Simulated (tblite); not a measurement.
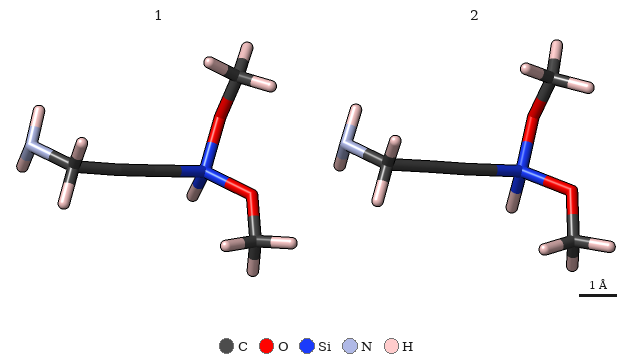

Two geometries of C5H11NO2Si, drawn at one scale. One is the start of a relaxation, the other its converged end. The picture is a stick view, seen at a tilt.

All numbers below come from tblite, GFN2-xTB geometry optimisation, gas phase. 

Q: Which geometry has the lower energy?

A: Structure 1 is the relaxed one. The atom that moves furthest after the best rigid fit is an H atom (0.43 Å). By element the largest moves are H 0.43 Å, O 0.20 Å, C 0.11 Å, Si 0.10 Å, N 0.07 Å. Some distances before and after: O–Si 1.674 → 1.628 Å, O–Si 1.658 → 1.615 Å, H–Si 1.477 → 1.455 Å, C–O 1.417 → 1.396 Å. Bond angles that change, for instance: Si–O–C 118.8° → 130.0°, C–O–Si 118.3° → 127.9°, O–Si–H 106.3° → 114.2°. The energy falls by 5.50 kcal/mol in 90 geometry steps.

Run time: the GFN2-xTB geometry optimisation behind this (20 atoms in its input) needed 1.2 s of wall time on one thread of Intel Xeon Platinum 8259CL, with a peak memory of 0.18 GiB. The host was shared with other jobs, which can slow a run.
